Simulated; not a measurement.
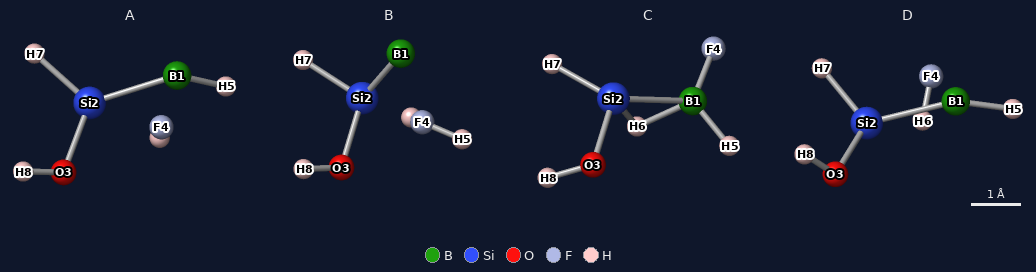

4 geometries from one relaxation of BSiH4OF, in shuffled order. The picture is a ball-and-stick view, seen from a free direction.

All numbers below come from RKS PBE-D4/def2-SVP. Set-up: force threshold 0.03 eV/Å; at most 250 steps.

Put them in the order of the run, from the start to the converged end.

B, A, D, C. They are steps 0, 12, 25, 50, at +331.5 kcal/mol, +97.9 kcal/mol, +83.6 kcal/mol relative to the last. After 45 accepted moves (50 points after the start) the energy has fallen by 331.5 kcal/mol. Largest force component: 12 eV/Å at the start, 0.013 eV/Å at the end. The line search rejected the trial steps at points 16, 34, 38, 42, 45 of the run, counted from 0. The largest move after the best rigid fit is that of B1, 2.28 Å. Largest moves by element: B 2.28 Å, F 1.66 Å, H 1.18 Å, O 0.41 Å, Si 0.25 Å. Among the contacts that change: B1–H6 3.682 → 1.378 Å, B1–H5 3.214 → 1.219 Å, B1–F4 2.955 → 1.359 Å, F4–H5 0.910 → 2.247 Å. New bonds form: B1–F4 (2.96 → 1.36 Å), B1–H5 (3.21 → 1.22 Å), B1–H6 (3.68 → 1.38 Å). Bonds break: F4–H5 (0.91 → 2.25 Å), F4–H6 (0.91 → 2.25 Å). Bond angles that change, for instance: B1–Si2–H7 104.5° → 123.1°, B1–Si2–O3 110.9° → 118.4°, Si2–O3–H8 118.9° → 116.1°.

The run behind this (8 atoms in its input) needed 72 s (wall time) on 2 threads of Arm Neoverse V1. Launch command: `dft run in.yaml --threads 2 --pin off --events-out ev --progress --plain --max-ram 4352MiB`. The host was shared, so the time is rough. The program was a development build.
